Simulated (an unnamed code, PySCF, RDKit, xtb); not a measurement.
# Which structure has the formula BH2SeSF?

Given the formula BH2SeSF and nothing else, which arrangement of the atoms is the most stable in the gas at 298.15 K, and what are its properties?

The funnel: GFN2-xTB relaxations, single points with a density functional, relaxations at B3LYP-D3(BJ)/def2-SVP, harmonic vibrations, and a last energy at a higher level. All values are calculated.

7 further runs of the same task are left out: 7 set aside as unsound or not needed.

### 1 Possible bonding patterns

All bonding patterns within simple valence rules are listed by program: one Lewis structure each, at most two rings and one unusual centre or charged pair. O–O, O–halogen and N–halogen bonds and N–N–N chains are not drawn. That gives 50 candidates.

c022 F[B-]([SH2+])=[Se]; c024 B=[SH][Se]F; c060 B[Se]SF; c063 F/[SeH]=B\S; c077 F/B=[SeH]/S; c107 B=[Se@H](F)=S; c112 FB[Se]S; c132 F/[SH]=B\[SeH]; c186 F[SeH+][BH-]=S; c201 F/[SH]=B/[SeH]; c206 F[B-](=S)[SeH2+]; c215 F[Se]#[B-][SH2+]; c226 B=[S@H](F)=[Se]; c254 F/B=[SeH]\S; c255 FB1[SH]=[SeH]1; c264 B[Se@](F)=S; c282 FB[SeH]=S; c311 B#[SeH]=[SH]F; c322 BS[Se]F; c325 B=[Se@](F)S; c342 F[S@@H]1B=[SeH]1; c346 F[BH2-][Se+]=S; c384 F[Se@@H]1B=[SH]1; c403 F[Se]BS; c409 FS#[B-][SeH2+]; c430 B[S@](F)=[Se]; c464 FB[SH]=[Se]; c474 B#[SH]=[SeH]F; c499 F[SH+][BH-]=[Se]; c522 F[Se@+]1[BH2-]S1; c543 B#[S@H](F)[SeH]; c545 F[Se@@]1=[SH]B1; c606 F/[SeH]=B/S; c608 B#[Se@H](F)S; c666 B=[S@](F)[SeH]; c673 F[S@@H]1B[Se]1; c690 B=[Se]=[SH]F; c704 F[BH2-][S+]=[Se]; c715 FB(S)[SeH]; c745 F[S@+]1[BH2-][Se]1; and 10 more.

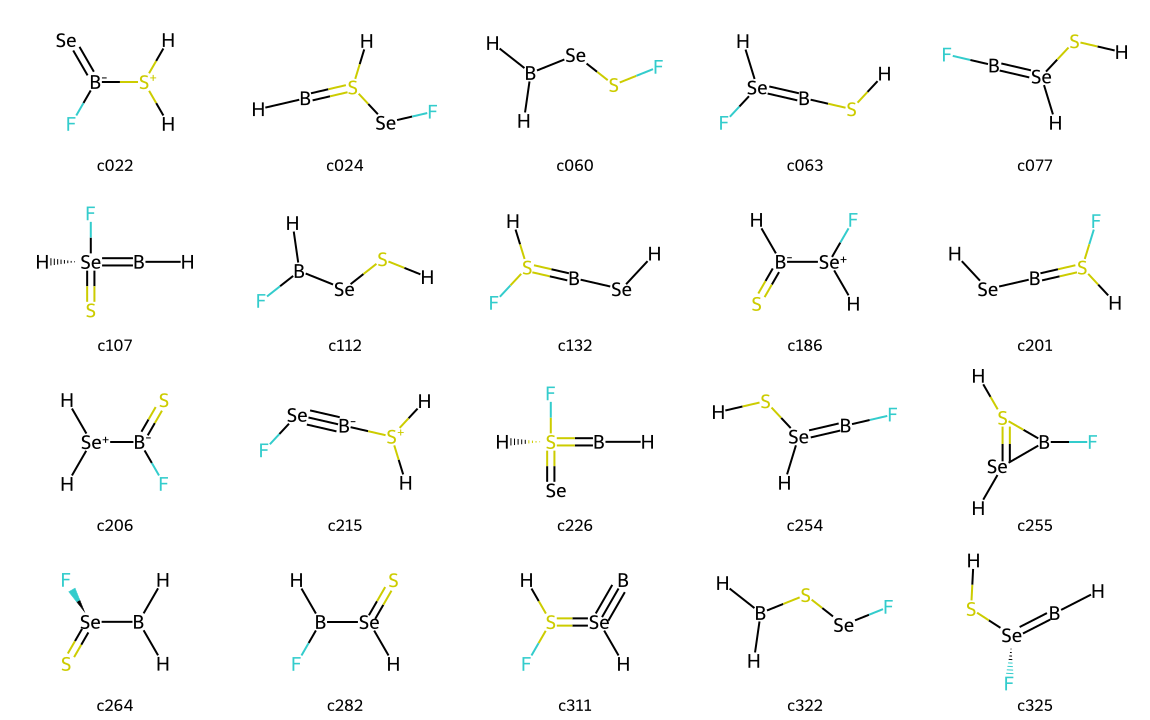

Structural formulas of the candidates (the first 20).

Candidates are built by distance geometry, with a force field where one applies, in up to four conformers (letters a to d). 16 starts with atoms placed at random are added, to find patterns that the rules miss.

### 2 First filter: tight binding

All 67 starts are relaxed the same way. One of them, c626 (atoms placed at random), in full:

The input, start.xyz:

```xyz
6
c626
B      1.759010    -0.302290     0.683050
F     -0.041320     0.182390     1.529590
S     -0.929620     0.539900     0.311580
Se     0.699960     1.885550    -0.863230
H      0.613670     0.985480     0.412580
H      0.826640    -0.507890     1.765610
```

Run with:

```
$ xtb start.xyz --gfn 2 --opt
```

The log of the run (excerpt; [...] marks lines left out):

```text
* xtb version 6.7.1
[...]
          :  # basis functions                  30          :
[...]
          :  # electrons                        24          :
[...]
          :  Hamiltonian                  GFN2-xTB          :
[...]
          :  net charge                          0          :
          :  unpaired electrons                  0          :
[...]
   *** convergence criteria satisfied after 25 iterations ***
[...]
   *** GEOMETRY OPTIMIZATION CONVERGED AFTER 34 ITERATIONS ***
[...]
   *** convergence criteria satisfied after 3 iterations ***
[...]
         ::                     SUMMARY                     ::
         :::::::::::::::::::::::::::::::::::::::::::::::::::::
         :: total energy             -13.424979709600 Eh    ::
         :: gradient norm              0.000390439639 Eh/a0 ::
         :: HOMO-LUMO gap              2.627363562644 eV    ::
         ::.................................................::
         :: SCC energy               -13.464978510587 Eh    ::
         :: -> isotropic ES            0.028609616278 Eh    ::
         :: -> anisotropic ES          0.000576033707 Eh    ::
         :: -> anisotropic XC          0.003454679835 Eh    ::
         :: -> dispersion             -0.004008994045 Eh    ::
         :: repulsion energy           0.039998800987 Eh    ::
         :: add. restraining           0.000000000000 Eh    ::
         :: total charge              -0.000000000000 e     ::
         :::::::::::::::::::::::::::::::::::::::::::::::::::::
[...]
        12        2.0000           -0.3807716             -10.3613 (HOMO)
        13                         -0.2842178              -7.7340 (LUMO)
[...]
     #   Z          covCN         q      C6AA      α(0)
     1   5 B        2.785     0.248    17.616     7.017
     2   9 F        0.786    -0.199    11.229     3.958
     3  16 S        1.752     0.162   134.581    19.527
     4  34 Se       1.870    -0.066   237.922    26.878
     5   1 H        0.940    -0.078     4.830     3.436
     6   1 H        0.941    -0.067     4.526     3.326
[...]
     #   Z sym  total        # sym  WBO       # sym  WBO       # sym  WBO
 ---------------------------------------------------------------------------
     1   5 B    3.349 --     4 Se   1.329     6 H    0.979     5 H    0.969
     2   9 F    1.170 --     3 S    1.104
     3  16 S    2.345 --     4 Se   1.152     2 F    1.104
     4  34 Se   2.551 --     1 B    1.329     3 S    1.152
     5   1 H    0.994 --     1 B    0.969
     6   1 H    0.996 --     1 B    0.979
 ---------------------------------------------------------------------------
[...]
molecular dipole:
                 x           y           z       tot (Debye)
 q only:        0.112       0.314      -0.385
   full:        0.367       0.191      -0.223       1.195
molecular quadrupole (traceless):
[...]
          | TOTAL ENERGY              -13.424979709600 Eh   |
          | GRADIENT NORM               0.000390439639 Eh/α |
          | HOMO-LUMO GAP               2.627363562644 eV   |
           -------------------------------------------------
[...]
```

### 3 Distinct minima at GFN2-xTB

67 of the 67 relaxations converged; 20 ended on a minimum already found. 47 distinct structures remain, the lowest 22 here:

```tsv
label	start	SMILES after	spin	energy (kcal/mol)	note
c464a	drawn	F[B@@H-]1[SH+][Se]1	singlet	0.0	bonds changed
c384a	drawn	FB(S)[SeH]	singlet	0.0	bonds changed
c606a	drawn	FB(S)[SeH]	singlet	0.5	bonds changed
c970	random	FB(S)[SeH]	singlet	0.7	
c673a	drawn	F[B@@H-]1[SH+][Se]1	singlet	1.1	bonds changed
c255a	drawn	FB(S)[SeH]	singlet	1.5	bonds changed
c992a	drawn and random	[F][BH]1[S][SeH]1 ‡	singlet	1.8	bonds changed
c767a	drawn and random	[F][BH]1[S][SeH]1 ‡	singlet	2.3	
c704a	drawn	F[BH2-][S+]=[Se]	singlet	12.7	
c533	random	FB=[Se].S	singlet	15.9	fell apart
c004	random	FB=[Se].S	singlet	15.9	fell apart
c416	random	FB=[Se].S	singlet	16.0	fell apart
c346a	drawn	BF.S=[Se]	singlet	16.0	fell apart
c215a	drawn	FB=[Se].S	singlet	16.9	fell apart
c022a	drawn	FB=[Se].S	singlet	17.0	fell apart
c264a	drawn	[F][Se]1[BH2][S]1 ‡	singlet	17.8	bonds changed
c545a	drawn	F[Se]BS	singlet	20.7	bonds changed
c539	random	FB=S.[SeH2]	singlet	21.8	fell apart
c167	random	FB=S.[SeH2]	singlet	21.9	fell apart
c409a	drawn	FB=S.[SeH2]	singlet	22.2	fell apart
c910	random	FB=S.[SeH2]	singlet	22.7	fell apart
c206a	drawn	FB=S.[SeH2]	singlet	22.7	fell apart
```

‡ marks the bonded skeleton alone, with all bonds drawn single: no Lewis structure was assigned that passes a check against the bond lengths.

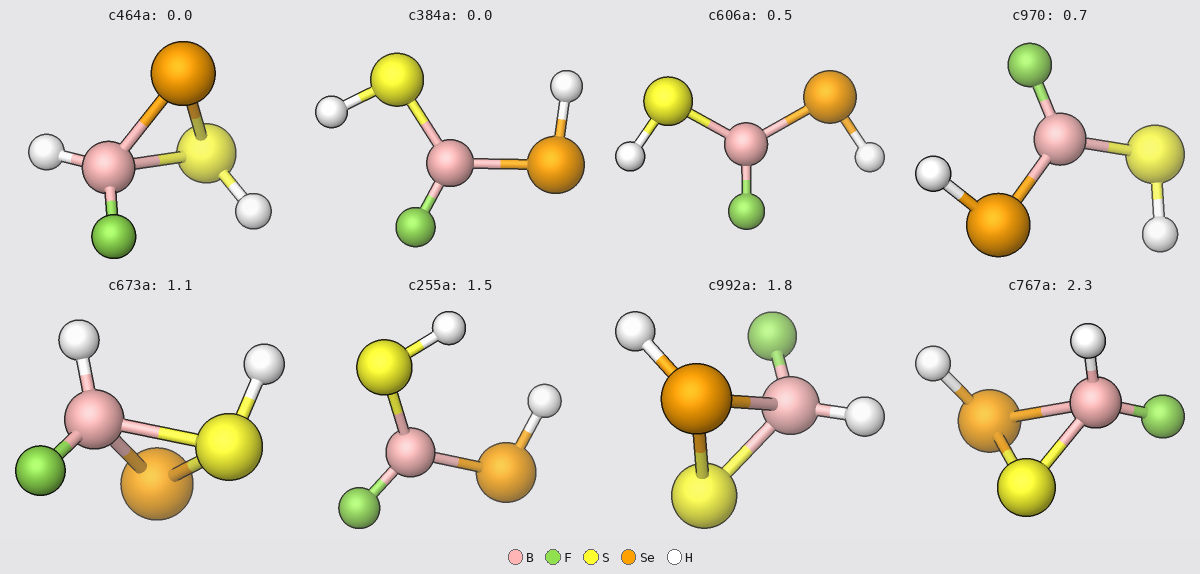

The 8 lowest minima that did not fall apart, with their GFN2-xTB energies in kcal/mol.

### 4 Single points on the low minima

A choice of the minima (the low ones first, few conformers of a pattern, up to a cap) and the lowest that fell apart get a single point at r2SCAN-D4/def2-SVP on the tight-binding geometry, and one at HF/STO-3G for comparison. The lowest singlets are also tried as triplets at the same geometry (label ending in t). Within 25 kcal/mol but not screened, among others: c970, c255a. The first, c464a:

The input, input.yaml:

```yaml
crystal:
  periodic: [false, false, false]
  atoms:
    - {symbol: B, position_ang: [-0.258122, -1.006592, 0.543257]}
    - {symbol: F, position_ang: [-1.028943, -0.155448, 1.222223]}
    - {symbol: S, position_ang: [0.841209, -2.135994, 1.772131]}
    - {symbol: Se, position_ang: [1.729737, -0.589530, 0.478427]}
    - {symbol: H, position_ang: [-0.730056, -1.614009, -0.337793]}
    - {symbol: H, position_ang: [0.628712, -1.402554, 2.884369]}
basis:
  gaussian:
    orbitals: def2-SVP
hamiltonian:
  xc: {name: r2SCAN}
  dispersion: d4
scf:
  lower_state_search: off
```

Run with:

```
$ dft run input.yaml --threads 2 --pin off --max-ram 4350MiB --events-out events.jsonl --progress --plain --runs-dir runs
```

The log of the run (excerpt; [...] marks lines left out):

```text
Warning: RAYON_NUM_THREADS=2 ignored (pool sized by the plan → 2); use --threads N
Functional definition: r2SCAN
  name "r2SCAN"
[...]
969 factors; their error is unknown
[...]
mean field -79595.95019011 eV, -2925.0972174139 hartree, gradient 7.2e-6 eV, S^2 0.000000; 0 other end points of the search recorded, 0 dependent functions left out
reference -79595.95019780 eV, -2925.0972176963 hartree; 33, 33 occupied and 55, 55 virtual orbitals, 969 factors
Total energy: -79595.98379763 eV, -2925.0984524675 hartree
Checks for a lower state left out: stability, starts, cluster_reference, orbital_swaps, neighbouring_geometries, increment
```

Wall time 5.7 s (2 threads of Intel Xeon at 2.50GHz (Skylake/Cascade Lake), shared host).

Relative energies in kcal/mol, each column from its lowest structure that stays in one piece:

```tsv
label	SMILES	spin	GFN2-xTB	HF/STO-3G	r2SCAN-D4/def2-SVP
c384a	FB(S)[SeH]	singlet	0.0	0.1	0.0
c606a	FB(S)[SeH]	singlet	0.5	0.0	0.5
c992a	[F][BH]1[S][SeH]1 ‡	singlet	1.8	32.2	31.0
c767a	[F][BH]1[S][SeH]1 ‡	singlet	2.3	31.3	31.0
c464a	F[B@@H-]1[SH+][Se]1	singlet	0.0	31.3	32.8
c673a	F[B@@H-]1[SH+][Se]1	singlet	1.1	31.1	33.2
c533	FB=[Se].S	singlet	15.9	45.5	36.0
c545a	F[Se]BS	singlet	20.7	60.8	57.3
c403a	F[Se]BS	singlet	22.9	61.7	62.2
c704a	F[BH2-][S+]=[Se]	singlet	12.7	89.3	70.1
c264a	[F][Se]1[BH2][S]1 ‡	singlet	17.8	98.7	83.8
c992at	[F][BH]1[S][SeH]1 ‡	triplet	–	–	113.1
c384at	FB(S)[SeH]	triplet	–	–	119.7
```

‡ marks the bonded skeleton alone, with all bonds drawn single: no Lewis structure was assigned that passes a check against the bond lengths.

Measured from c384a, GFN2-xTB misplaces c264a by 66 kcal/mol against r2SCAN-D4/def2-SVP, so minima dropped on its energies alone could hide the lowest isomer.

### 5 Relaxing the best candidates

3 candidates are relaxed at B3LYP-D3(BJ)/def2-SVP (chosen among the lowest in one piece). The first, c384a:

The input, input.yaml:

```yaml
crystal:
  periodic: [false, false, false]
  atoms:
    - {symbol: B, position_ang: [-0.096727, -0.622103, 0.438950]}
    - {symbol: F, position_ang: [0.385279, -0.415284, -0.774784]}
    - {symbol: S, position_ang: [-1.822294, -1.094904, 0.626186]}
    - {symbol: Se, position_ang: [1.108218, -0.392164, 1.918822]}
    - {symbol: H, position_ang: [0.163418, -0.710029, 2.958956]}
    - {symbol: H, position_ang: [-2.119617, -1.088743, -0.667849]}
basis:
  gaussian:
    orbitals: def2-SVP
hamiltonian:
  xc: {name: B3LYP}
  dispersion: d3bj
scf:
  lower_state_search: "off"
relax:
  f_tol: 0.003
```

Run with:

```
$ dft run input.yaml --threads 2 --pin off --max-ram 4350MiB --events-out events.jsonl --progress --plain --runs-dir runs
```

The log of the run (excerpt; [...] marks lines left out):

```text
Warning: RAYON_NUM_THREADS=2 ignored (pool sized by the plan → 2); use --threads N
[...]
Functional definition: B3LYP
  name "B3LYP"
[...]
919 factors; integrals over basis functions are off by at most 3.4e-4 eV
[...]
mean field -79601.20591563 eV, -2925.2903617641 hartree, gradient 3.4e-6 eV, S^2 0.000000; 0 other end points of the search recorded, 0 dependent functions left out
[...]
reference -79601.20612018 eV, -2925.2903692811 hartree; 33, 33 occupied and 55, 55 virtual orbitals, 919 factors
relax step   1: F+E_penalty+E_count = -79601.47379386 eV  Δ(F+E_penalty+E_count) = +0.000e0 eV  max|allowed force component| = 1.007e0 eV/Å  Δτ_max = 0.0000 Å  (14 SCF iters, accepted)
[...]
relax step   7: F+E_penalty+E_count = -79601.51613165 eV  Δ(F+E_penalty+E_count) = -3.759e-6 eV  max|allowed force component| = 6.209e-3 eV/Å  Δτ_max = 0.0013 Å  (13 SCF iters, accepted)
[...]
relax step   8: F+E_penalty+E_count = -79601.51613259 eV  Δ(F+E_penalty+E_count) = -9.441e-7 eV  max|allowed force component| = 5.115e-4 eV/Å  Δτ_max = 0.0003 Å  (12 SCF iters, accepted)
Total energy: -79601.51633735 eV, -2925.3017695519 hartree
Atom 0 at    -0.092329    -0.618641     0.424460 Å, force    -0.000385    -0.000059    -0.000346 eV/Å
Atom 1 at     0.398401    -0.410665    -0.794358 Å, force     0.000492     0.000145     0.000061 eV/Å
Atom 2 at    -1.825118    -1.095473     0.651466 Å, force    -0.000346    -0.000151     0.000511 eV/Å
Atom 3 at     1.136970    -0.385615     1.930010 Å, force    -0.000118    -0.000072    -0.000224 eV/Å
Atom 4 at     0.131999    -0.718834     2.956398 Å, force     0.000048     0.000054     0.000024 eV/Å
Atom 5 at    -2.131646    -1.093998    -0.667694 Å, force     0.000309     0.000083    -0.000027 eV/Å
Dipole moment:    -0.191128    -0.051641     0.009654 e Å
Checks for a lower state left out: stability, starts, cluster_reference, orbital_swaps, neighbouring_geometries, increment
```

It took 49 s on 2 threads of Intel Xeon at 2.50GHz (Skylake/Cascade Lake), shared host.

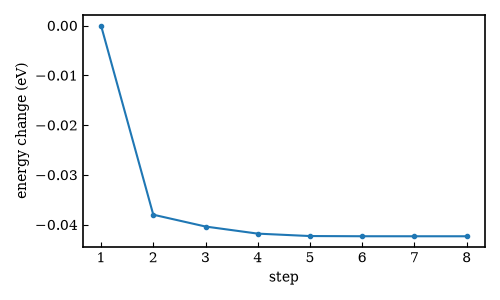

Energy along the run, all evaluated steps.

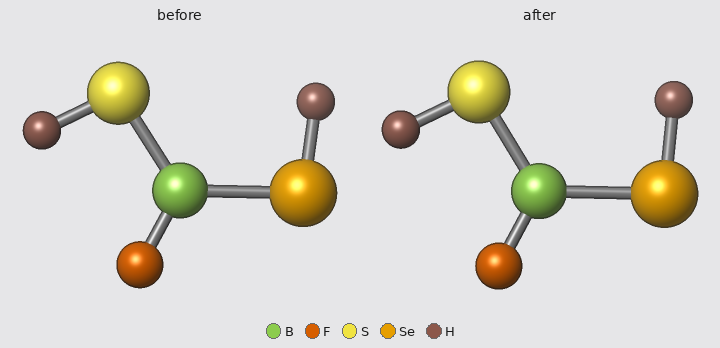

Before and after, at one scale.

After the run. Bond lengths: B1–F2 1.330 Å, B1–S3 1.811 Å, B1–Se4 1.958 Å, Se4–H5 1.475 Å, S3–H6 1.354 Å. Angles: F2–B1–S3 120.6°, F2–B1–Se4 117.0°, S3–B1–Se4 122.4°, B1–S3–H6 95.4°, B1–Se4–H5 94.6°.

### 6 After refinement

```tsv
label	spin	r2SCAN-D4/def2-SVP (kcal/mol)	B3LYP-D3(BJ)/def2-SVP, relaxed (kcal/mol)	time	note
c384a	singlet	0.0	0.0	49 s	
c606a	singlet	0.5	0.3	41 s	
c992a	singlet	31.0	21.0	3.2 min	rearranged to FBS[SeH]
```

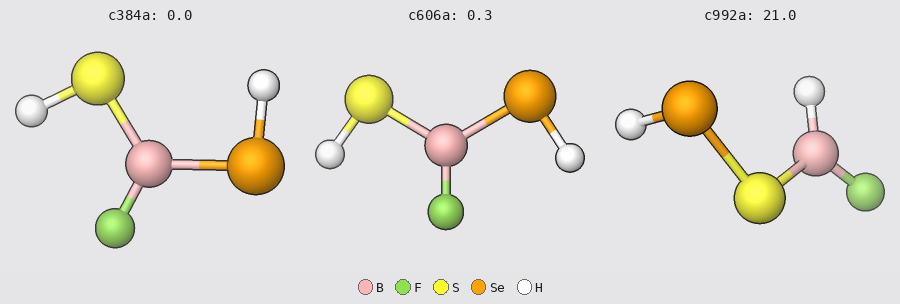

The relaxed structures, with energies at B3LYP-D3(BJ)/def2-SVP in kcal/mol.

### 7 Harmonic analysis of the finalists

The lowest few in one piece go on as finalists. Harmonic vibrations at B3LYP-D3(BJ)/def2-SVP test each finalist and give the zero-point energy and the thermal terms. The first, c384a:

The input, input.yaml:

```yaml
crystal:
  periodic: [false, false, false]
  atoms:
    - {symbol: B, position_ang: [-0.092329, -0.618641, 0.424460]}
    - {symbol: F, position_ang: [0.398401, -0.410665, -0.794358]}
    - {symbol: S, position_ang: [-1.825118, -1.095473, 0.651466]}
    - {symbol: Se, position_ang: [1.136970, -0.385615, 1.930010]}
    - {symbol: H, position_ang: [0.131999, -0.718834, 2.956398]}
    - {symbol: H, position_ang: [-2.131646, -1.093998, -0.667694]}
basis:
  gaussian:
    orbitals: def2-SVP
hamiltonian:
  xc: {name: B3LYP}
  dispersion: d3bj
scf:
  lower_state_search: "off"
phonons: {}
```

Run with:

```
$ dft run input.yaml --threads 2 --pin off --max-ram 4350MiB --events-out events.jsonl --progress --plain --runs-dir runs
```

The log of the run (excerpt; [...] marks lines left out):

```text
Warning: RAYON_NUM_THREADS=2 ignored (pool sized by the plan → 2); use --threads N
[... 2 set-up lines as earlier in the session ...]
[...]
919 factors; integrals over basis functions are off by at most 3.5e-4 eV
[...]
mean field -79601.24946555 eV, -2925.2919621942 hartree, gradient 2.8e-6 eV, S^2 0.000000; 0 other end points of the search recorded, 0 dependent functions left out
[...]
reference -79601.24967031 eV, -2925.2919697188 hartree; 33, 33 occupied and 55, 55 virtual orbitals, 919 factors
[...]
919 factors; integrals over basis functions are off by at most 3.5e-4 eV
mean field -79601.24936543 eV, -2925.2919585149 hartree, gradient 2.1e-6 eV, S^2 0.000000; 0 other end points of the search recorded, 0 dependent functions left out
[...]
reference -79601.24957020 eV, -2925.2919660400 hartree; 33, 33 occupied and 55, 55 virtual orbitals, 919 factors
[...]
reference -79601.24960566 eV, -2925.2919673433 hartree; 33, 33 occupied and 55, 55 virtual orbitals, 919 factors
Total energy: -79601.51633713 eV, -2925.3017695439 hartree
Atom 0 at    -0.092329    -0.618641     0.424460 Å, force    -0.000381    -0.000054    -0.000355 eV/Å
Atom 1 at     0.398401    -0.410665    -0.794358 Å, force     0.000491     0.000143     0.000065 eV/Å
Atom 2 at    -1.825118    -1.095473     0.651466 Å, force    -0.000356    -0.000154     0.000493 eV/Å
Atom 3 at     1.136970    -0.385615     1.930010 Å, force    -0.000115    -0.000071    -0.000228 eV/Å
Atom 4 at     0.131999    -0.718834     2.956398 Å, force     0.000045     0.000052     0.000030 eV/Å
Atom 5 at    -2.131646    -1.093998    -0.667694 Å, force     0.000316     0.000083    -0.000005 eV/Å
Dipole moment:    -0.191128    -0.051641     0.009654 e Å
Vibrations: 189.29 262.00 288.23 353.26 453.92 480.58 718.40 801.20 967.57 1305.92 2419.82 2667.42 cm⁻¹, zero-point energy 0.676186 eV
Checks for a lower state left out: stability, starts, cluster_reference, orbital_swaps, neighbouring_geometries, increment
```

Wall time 2.6 min (2 threads of Intel Xeon at 2.50GHz (Skylake/Cascade Lake), shared host).

### 8 Thermal terms of the finalists

At 298.15 K and 1 atm, ideal gas, rigid rotor and harmonic oscillator:

```tsv
label	SMILES	spin	point group	lowest mode (cm⁻¹)	zero-point (kcal/mol)	G − E (kcal/mol)
c384a	FB(S)[SeH]	singlet	Cs	189	15.6	-3.3
c606a	FB(S)[SeH]	singlet	Cs	184	15.5	-3.6
c992a	FBS[SeH]	singlet	C1	127	15.8	-3.8
```

Chiral structures get −RT ln 2 for their mirror image.

### 9 Last filter: a higher level

Single points at CCSD(T)/def2-TZVP on the refined geometries decide the order.

c384a, CCSD(T)/def2-TZVP:

input.yaml, as its differences from that of step 7:

```diff
@@ -1 +1,4 @@
+basis:
+  gaussian:
+    orbitals: def2-TZVP
 crystal:
@@ -9,10 +12,4 @@
     - {symbol: H, position_ang: [-2.131646, -1.093998, -0.667694]}
-basis:
-  gaussian:
-    orbitals: def2-SVP
-hamiltonian:
-  xc: {name: B3LYP}
-  dispersion: d3bj
-scf:
-  lower_state_search: "off"
-phonons: {}
+correlation:
+  method: ccsd_t
+  frozen_orbitals: {Se: 9, F: 1, B: 1, H: 0, S: 5}
```

Run with:

```
$ dft run input.yaml --threads 2 --pin off --max-ram 4350MiB --events-out events.jsonl --progress --plain --runs-dir runs
```

The log of the run (excerpt; [...] marks lines left out):

```text
Warning: RAYON_NUM_THREADS=2 ignored (pool sized by the plan → 2); use --threads N
Functional definition: HF
  name "HF"
[...]
1060 factors; integrals over basis functions are off by at most 1.2e-3 eV
[...]
mean field -79534.55465622 eV, -2922.8409731586 hartree, gradient 7.6e-6 eV, S^2 0.000000; 0 other end points of the search recorded, 0 dependent functions left out
16 core orbitals not correlated: weight in the atoms' cores, before any rotation towards them, 1.000 or more for the frozen orbitals, at most 0.000 for the correlated occupied ones
reference -79534.55465622 eV, -2922.8409731586 hartree; 17, 17 occupied and 126, 126 virtual orbitals, 1060 factors
second order -21.37126021 eV of doubles, -0.00000000 eV of singles
cycle   1  -21.53206843 eV  change   -1.6e-1 eV  update   1.0e-1
[...]
cycle   9  -22.14201915 eV  change   -3.9e-5 eV  update   2.8e-5
perturbative correction -0.86276706 eV, -0.0317061046 hartree
Total energy: -79557.55944243 eV, -2923.6863834585 hartree
```

Run time: 73 s. Hardware: 2 threads of Intel Xeon at 2.50GHz (Skylake/Cascade Lake), shared host; peak memory 1.2 GiB.

(Continued in part 2 of 2.)
